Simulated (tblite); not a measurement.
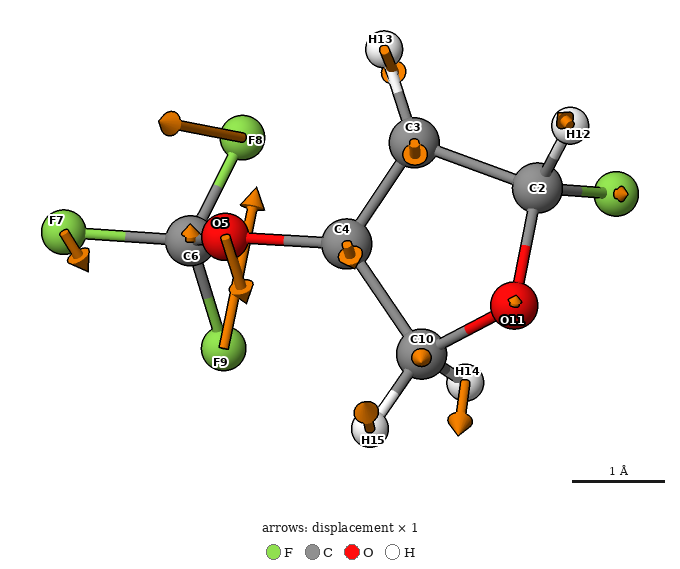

This is a relaxation of C₅H₄F₄O₂. The starting structure is drawn; orange arrows show the displacements, at their true length. The two geometries are superimposed by the best rigid fit.

A ball-and-stick model, seen at a tilt.

Level of theory: tblite 0.8.0, GFN2-xTB geometry optimisation, gas phase. 

Which element moves most?

Answer. Fluorine: up to 1.84 Å, against 0.93 Å for oxygen.

What did the optimiser do to the structure, and how much energy did it gain?

Answer. The energy falls by 23.8 kcal/mol in 116 geometry steps. An F atom moves most after the best rigid fit: 1.84 Å. By element the largest moves are F 1.84 Å, O 0.93 Å, H 0.90 Å, C 0.51 Å. Some distances before and after: C–O 1.428 → 1.331 Å, C–F 1.395 → 1.323 Å, C–F 1.391 → 1.340 Å, C–O 1.411 → 1.380 Å. Bond angles that change, for instance: O–C–C 128.9° → 117.7°, C–C–O 120.6° → 131.7°, C–C–H 107.0° → 116.4°. Groups turn about C–O by about 90°, C–O by about 25°. Cost: 1.3 s on 1 thread of Arm Neoverse N1, with other jobs on the host.
